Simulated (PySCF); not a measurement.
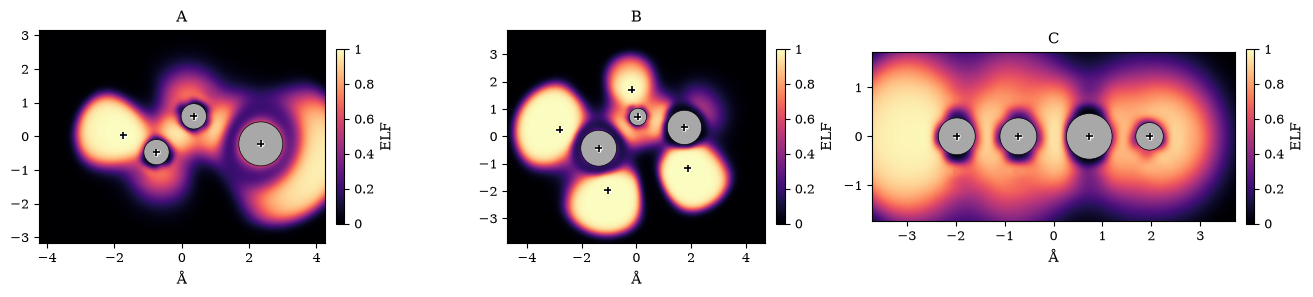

The electron localisation function of 3 systems, each on a plane through atoms (crosses mark nuclei in the plane; grey discs cover the cores).

The calculation used PySCF 2.14.0, Gaussian-basis quantum chemistry of an isolated molecule with PySCF, energy and nuclear gradient, functional PBE0.

System 1: C$_{2}$H$_{5}$Sn (charge +1), the plane of atoms C2, C1 and H4. Geometry: PBE0-D3(BJ)/def2-SVP; core potentials replace the inner electrons of Sn.

```xyz
8

C     0.8623    0.7491    0.6968
C     0.4253    0.6398   -0.7703
Sn   -1.6084    1.2464   -1.1190
H     1.9090    0.4229    0.7942
H     0.2681    0.1084    1.3660
H     0.8161    1.7806    1.0781
H     1.0619    1.2578   -1.4341
H     0.5192   -0.3973   -1.1491
```

System 2: GaH$_{6}$NSi (SMILES [SiH3][NH][GaH2]), the plane of atoms H8, Ga1 and H9. Geometry: PBE0-D4/def2-SVP.

```yaml
atoms:
  - { symbol: Ga, position_ang: [-1.2278, -0.1266, 2.1275] }
  - { symbol: N, position_ang: [-0.0220, -0.1491, 0.7463] }
  - { symbol: Si, position_ang: [0.4803, -1.4913, -0.2409] }
  - { symbol: H, position_ang: [-0.2593, -2.6992, 0.2321] }
  - { symbol: H, position_ang: [0.1780, -1.2754, -1.6931] }
  - { symbol: H, position_ang: [1.9526, -1.7535, -0.1396] }
  - { symbol: H, position_ang: [0.4109, 0.7459, 0.5291] }
  - { symbol: H, position_ang: [-1.4610, 1.2567, 2.8189] }
  - { symbol: H, position_ang: [-1.9069, -1.4867, 2.4832] }
```

System 3: C$_{2}$BO (charge −1), a plane that holds the molecular axis. Geometry: B3LYP-D3(BJ)/def2-SVPD.

```xyz
4

C     0.0000    0.0000   -1.9761
C     0.0000    0.0000   -0.7187
B     0.0000    0.0000    0.7315
O     0.0000    0.0000    1.9633
```

Which map belongs to which system?

Panel A is system 1, C$_{2}$H$_{5}$Sn: the plane holds C, Sn and H. C–C (1.53 Å): the ELF peaks at about 0.95 between the atoms; localised, covalent bonding. Panel B is system 2, GaH$_{6}$NSi: the plane holds Ga, N, Si and H. Si–N (1.74 Å): the ELF peaks at about 0.90 between the atoms (a polar covalent bond). Panel C is system 3, C$_{2}$BO: the plane holds C, B and O. B–O (1.23 Å): the ELF peaks at about 0.85 between the atoms: a polar covalent bond.

Time and hardware: 3 timed runs behind this (inputs of 4 to 9 atoms) took 6.6 to 26 s of wall time each, on 2 threads of Arm Neoverse V1 or Intel Xeon at 2.6 GHz (Ice Lake). The hosts were shared, so the times are rough.
